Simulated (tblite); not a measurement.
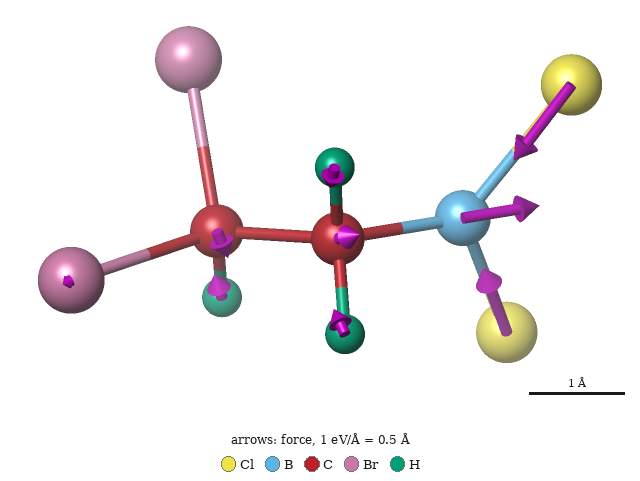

Starting geometry of C$_{2}$H$_{3}$BBr$_{2}$Cl$_{2}$ with the computed forces as purple arrows. The picture is a ball-and-stick view, seen at a tilt.

These are results of GFN2-xTB geometry optimisation, gas phase in tblite 0.8.0, not measurements. 

**Is this structure relaxed? If not, where do the atoms go?**

It isn't relaxed: the largest force vector, on a Cl atom, is 2.08 eV/Å. The final displacements have little in common with the starting forces (cosine between the two patterns 0.29). A Cl atom moves most after the best rigid fit: 0.87 Å. By element the largest moves are Cl 0.87 Å, Br 0.45 Å, H 0.29 Å, C 0.12 Å, B 0.07 Å. Some distances before and after: B–Cl 1.849 → 1.711 Å, C–H 1.116 → 1.097 Å, Br–C 1.937 → 1.956 Å, B–C 1.593 → 1.603 Å. Bond angles that change, for instance: Br–C–H 108.7° → 106.4°, C–C–H 110.5° → 112.7°. Among other motions, groups turn about B–C by about 40°. Over 75 geometry steps the energy falls by 8.71 kcal/mol.

Run time: the GFN2-xTB geometry optimisation behind this (10 atoms in its input) took 1 s on one thread of Arm Neoverse N1, with a peak memory of 0.18 GiB. The host was shared with other jobs, which can slow a run.
